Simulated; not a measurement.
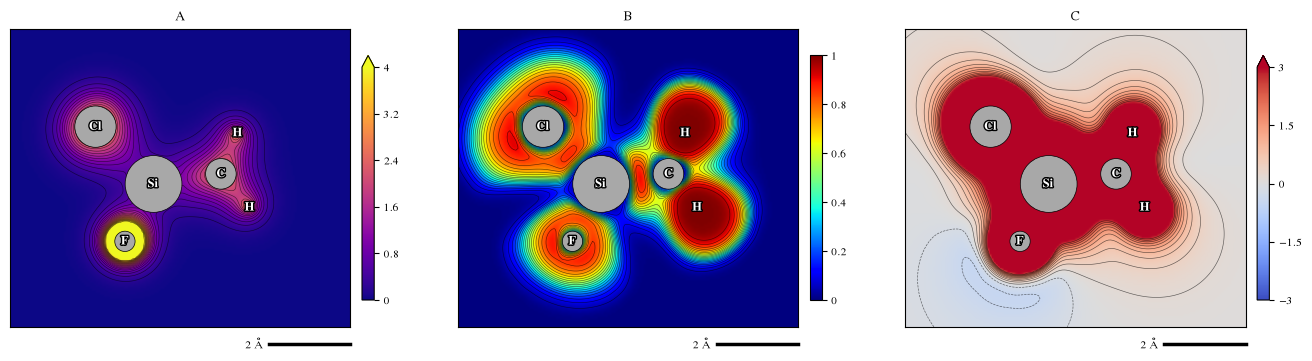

CH2ClFSi: 3 fields on the molecular plane, with unlabelled colour scales. Grey discs cover the atomic cores.

Geometry: PBE0-D4/def2-TZVP.

Level of theory: RKS PBE0-D4/def2-TZVPP.

```xyz
6

C    -0.2753    0.5862    0.4318
Si    0.2188   -0.9383   -0.0638
F     1.4088   -1.7581    0.5746
Cl   -0.5733   -2.0397   -1.5477
H     0.2156    1.1035    1.2450
H    -1.1025    1.0764   -0.0633
```

Q: Match the panels to the quantities (electron density, electron localisation function and electrostatic potential).

A: Panel A: electron density. Panel B: electron localisation function. Panel C: electrostatic potential (strongly positive close to the atoms and fading to about zero outside). From the grid: Si–F (1.58 Å): ρ at the midpoint is about 1.2 e/Å³; the ELF peaks at about 0.85 in the valence shell of F, 0.6 Å from its nucleus, and is about 0.55 at the midpoint. C–Si (1.68 Å): the density is about 1.2 e/Å³ at the midpoint; the ELF peaks at about 0.90 between the atoms (localised, covalent bonding).

The PBE0-D4/def2-TZVPP run behind this (6 atoms in its input) took 4.3 s on 2 threads of Intel Xeon Platinum 8175M. The command was `dft run in.yaml --threads 2 --pin off --events-out ev --progress --plain --max-ram 4352MiB`. The host was shared with other jobs. The program was a development build.
